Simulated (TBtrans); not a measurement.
# What passes: Cr chain with two Al atoms in line

The transmission of a Cr chain with two Al atoms in line, at zero bias (PBE in SIESTA and TBtrans, DZP basis). The grey steps count the channels that the perfect lead has open at each energy, the most that could pass. The atoms stand where they were built, without relaxation.

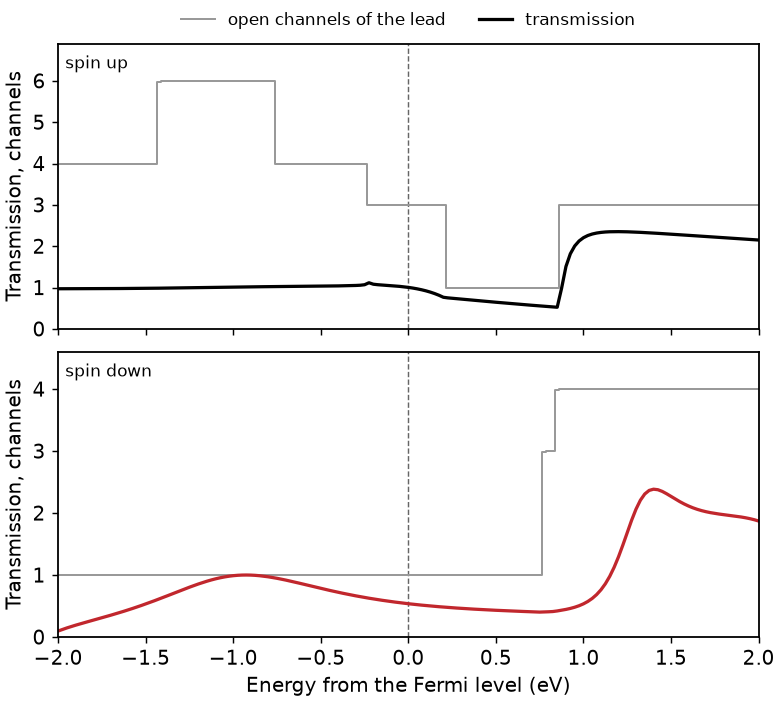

At the Fermi level 1.00 of three spin-up and 0.537 of one spin-down channel get through, together 0.770 G₀ (G₀ = 2e²/h, both spins of one channel). The leads are straight, evenly spaced chains, which a free chain of such atoms needn't be.

Values given without a source come from calculations.

Measured cost: 7.9 s on 4 MPI ranks of Arm Neoverse N1, shared host (TBtrans, transmission, PBE, spin-polarised, AlCr6, 14 atoms, k-mesh 1×1×2, basis DZP, transverse mesh 1×1). The earlier runs whose files it reads are not counted.
